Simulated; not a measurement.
# Calculations on GeSiH₄Cl₃

Part 1: Relaxation

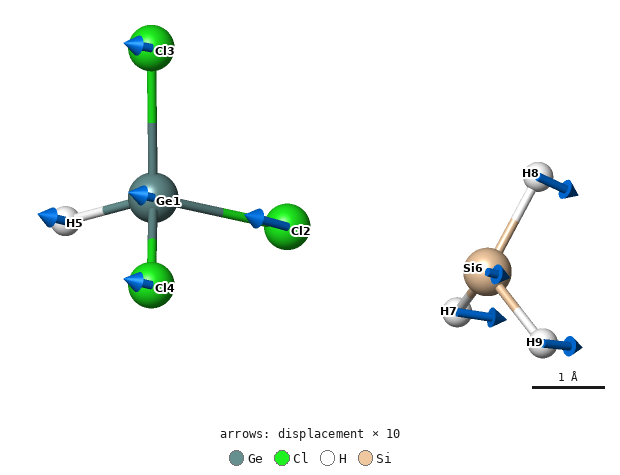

A relaxation of GeSiH4Cl3 (multiplicity 2). The starting structure is drawn; blue arrows show the displacements, 10 times their true length. The two geometries are superimposed by the best rigid fit.

A ball-and-stick model, seen at a tilt.

The run was meant to prepare an end point of a later path (reaction) calculation, from a guessed geometry; whether the relaxed structure still is that end point isn't judged here.

Computed with an electronic-structure code, UKS PBE/def2-SVP. Set-up: collinear spin; force threshold 0.03 eV/Å; at most 50 steps.

Question: Describe the change and its energy.

Answer: The energy falls by 0.23 kcal/mol in 2 geometry steps. The largest force component goes from 0.39 to 0.011 eV/Å. The largest moves after the best rigid fit, 0.078 Å, are those of Cl2 and H7. By element the largest moves are Cl 0.078 Å, H 0.077 Å, Ge 0.042 Å, Si 0.040 Å. Some distances before and after: Ge1–Cl2 2.207 → 2.172 Å.

Limits of the set-up: the start holds two separate molecules, 3.3 Å apart at their closest, whose relative position is a soft coordinate and is computed without a dispersion correction.

Part 2: Relaxation

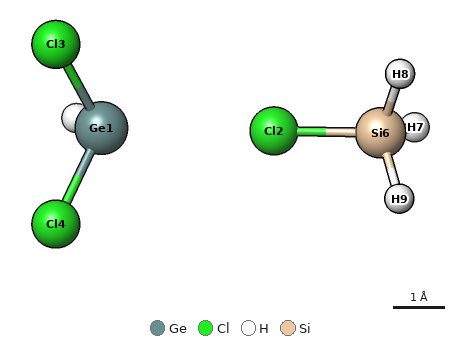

Starting structure of GeSiH4Cl3 (multiplicity 2). The picture is a ball-and-stick view, seen face on.

The run was meant to prepare an end point of a later path (reaction) calculation, from a guessed geometry; whether the relaxed structure still is that end point isn't judged here.

The calculation used UKS PBE/def2-SVP.

Input
```yaml
crystal:
  periodic: [false, false, false]
  atoms:
    - { symbol: Ge, position_ang: [0.004595, 0.00678, -0.36037] }
    - { symbol: Cl, position_ang: [-0.011198, -0.018758, 3.059459] }
    - { symbol: Cl, position_ang: [2.061654, 0.005499, -1.129081] }
    - { symbol: Cl, position_ang: [-1.025128, 1.787559, -1.129072] }
    - { symbol: H, position_ang: [-0.712718, -1.235719, -1.043435] }
    - { symbol: Si, position_ang: [-0.00121, -0.001981, 5.177396] }
    - { symbol: H, position_ang: [-0.767307, -1.19487, 5.666041] }
    - { symbol: H, position_ang: [1.420535, -0.066084, 5.648569] }
    - { symbol: H, position_ang: [-0.651325, 1.264274, 5.647892] }
magnetization:
  spin_polarized: true
  initial_magnetization: 1
basis:
  gaussian: { orbitals: def2-SVP }
hamiltonian:
  xc: pbe
relax:
  f_tol: 0.03
  max_steps: 50
```

Launched with:
```bash
dft run input.yaml --threads 4 --pin off --max-ram 5120MiB --backend cpu --events-out ev --progress --plain --runs-dir out
```

Question: What does the optimiser find from here?

Answer: Over 2 geometry steps the energy falls by 0.007 eV. Largest force component: 0.4 eV/Å at the start, 0.013 eV/Å at the end. The atom that moves furthest after the best rigid fit is Cl2 (0.072 Å). By element the largest moves are Cl 0.072 Å, Ge 0.067 Å, H 0.049 Å, Si 0.045 Å. Near-neighbour distances that change, for instance: Ge1–Cl2 3.420 → 3.559 Å, Cl2–Si6 2.118 → 2.091 Å, Ge1–H5 1.589 → 1.582 Å.

Final geometry:

```xyz
9

Ge    0.0070    0.0109   -0.4269
Cl   -0.0150   -0.0254    3.1314
Cl    2.0593    0.0119   -1.1993
Cl   -1.0184    1.7886   -1.1993
H    -0.7111   -1.2329   -1.0907
Si   -0.0028   -0.0047    5.2221
H    -0.7680   -1.1961    5.7153
H     1.4192   -0.0679    5.6929
H    -0.6522    1.2622    5.6919
```

The end point in the same view:

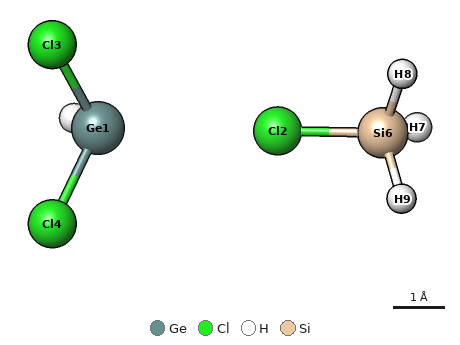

Limits of the set-up: the start holds two separate molecules, 3.4 Å apart at their closest, whose relative position is a soft coordinate and is computed without a dispersion correction.

Part 3: Path

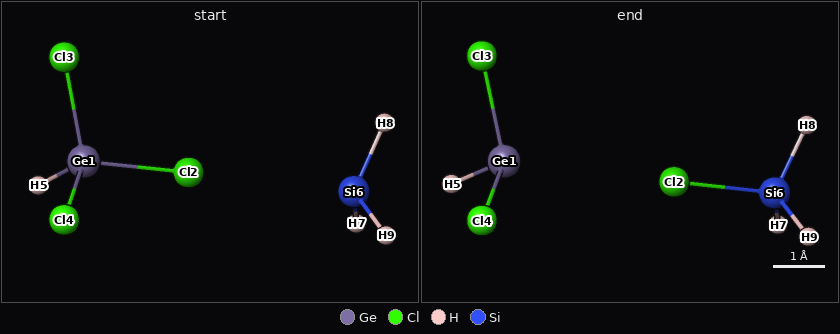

The two relaxed end points of a path for GeSiH$_{4}$Cl$_{3}$ (multiplicity 2), made up at the start of GeHCl₃ and SiH3. A ball-and-stick model, seen from a free direction.

Theory: UKS PBE/def2-SVP.

Run with 7 movable images; climbing image; force threshold 0.05 eV/Å; iteration limit 60.

Start:
```xyz
9

Ge    0.0012    0.0011   -0.2810
Cl    0.0146    0.0248    1.8905
Cl    2.0432    0.0261   -0.9868
Cl   -0.9982    1.7819   -0.9872
H    -0.7252   -1.2572   -0.8028
Si   -0.0058   -0.0099    5.3381
H    -0.7789   -1.2136    5.8020
H     1.4291   -0.0747    5.7827
H    -0.6620    1.2680    5.7818
```

End:
```xyz
9

Ge    0.0073    0.0114   -0.4269
Cl   -0.0151   -0.0256    3.1313
Cl    2.0597    0.0126   -1.1991
Cl   -1.0180    1.7893   -1.1991
H    -0.7107   -1.2322   -1.0910
Si   -0.0031   -0.0052    5.2220
H    -0.7684   -1.1967    5.7150
H     1.4188   -0.0685    5.6930
H    -0.6526    1.2616    5.6921
```

Question: What barrier does the band find between them, and by what path?

Answer: The energy climbs by 0.06 eV to image 3 and then falls by 0.65 eV, so the end point sits at −0.59 eV. Breaking: Ge1–Cl2 (2.17 → 2.29 at the top → 3.56 Å). Forming: Cl2–Si6 (3.45 → 2.70 at the top → 2.09 Å). The band converged in 9 iterations, with a climbing image at the top. At the top, the vibrational analysis gives one imaginary mode (160i cm⁻¹), as a transition state must have.

Energies of the converged images:

```
image  path (Å)  E (eV)
    0      0.00   0.000
    1      0.33   0.006
    2      0.66   0.026
    3      0.99   0.056
    4      1.39  -0.326
    5      1.80  -0.541
    6      2.21  -0.584
    7      2.61  -0.594
    8      3.02  -0.590
```

The geometry at the top of the path:

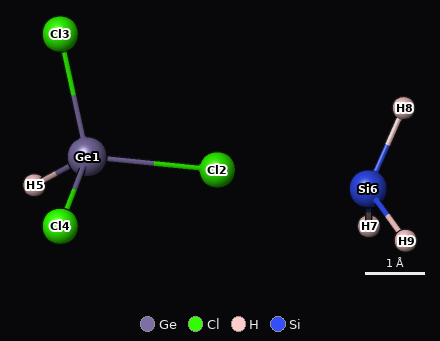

Limits of the set-up: the start holds two separate molecules, 3.4 Å apart at their closest, whose relative position is a soft coordinate and is computed without a dispersion correction.

The run took 2.1 min on 4 threads of Arm Neoverse V2 (shared host), peak memory 0.22 GiB.
